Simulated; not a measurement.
## Ligand exchange: Y(CH3)Cl2 + CH6Cl2Si2 → YCl3 + C2H9ClSi2

Gas-phase species: Y(CH3)Cl2, singlet; CH6Cl2Si2 `Cl[SiH2]C[SiH2]Cl`, singlet; YCl3 (yttrium trichloride) `[Cl][Y]([Cl])[Cl]`, singlet; C2H9ClSi2 `C[SiH2]C[SiH2]Cl`, singlet. The partners trade CH3 for Cl: Y–CH3 and Si–Cl bonds give way to Y–Cl and Si–CH3.

Shapes, held fixed at every level: PBE0-D4/def2-TZVP. Flexible molecules stand in one conformer, not always the lowest. Programs: an electronic-structure code. Electronic energies: no zero-point or thermal term.

```tsv
level	kind	ΔE (kJ/mol)	less CCSD(T)/def2-TZVPP
HF/def2-TZVPP	Hartree–Fock	-159.6	-10.5
PBE-D4/def2-TZVPP	GGA	-146.5	+2.6
PBE0-D4/def2-TZVPP	global hybrid	-149.6	-0.5
wB97X-V/def2-TZVPP	range-separated hybrid	-150.7	-1.6
B2PLYP/def2-TZVPP	double hybrid	-151.1	-2.0
MP2/def2-TZVPP	perturbation theory	-149.0	+0.1
CCSD(T)/def2-TZVPP	coupled cluster or CI	-149.1	0.0
```

The highest level, CCSD(T)/def2-TZVPP, gives ΔE = -149.1 kJ/mol; the levels span -159.6 to -146.5. The column of differences is taken from that level and isn't an error. No measured value is set beside it here. For atoms past krypton def2 sets carry core potentials with scalar relativity. Outer-core shells of Y are correlated, in sets that cover them unevenly.

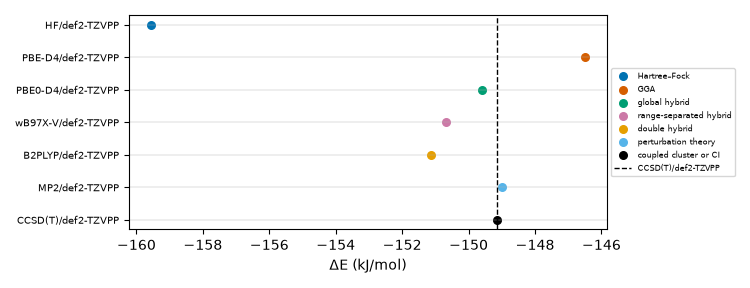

The values of the table, level by level.

Timing: 22 timed runs behind this (inputs of 4 to 14 atoms) needed 0.85 s to 2.6 min of wall time each (median 4 s), on 1 to 4 threads of various AMD EPYC and Intel Xeon processors (where recorded), plus one NVIDIA H100 GPU for 7 of the runs. Some hosts and some GPUs were shared with other jobs. The program was a development build.
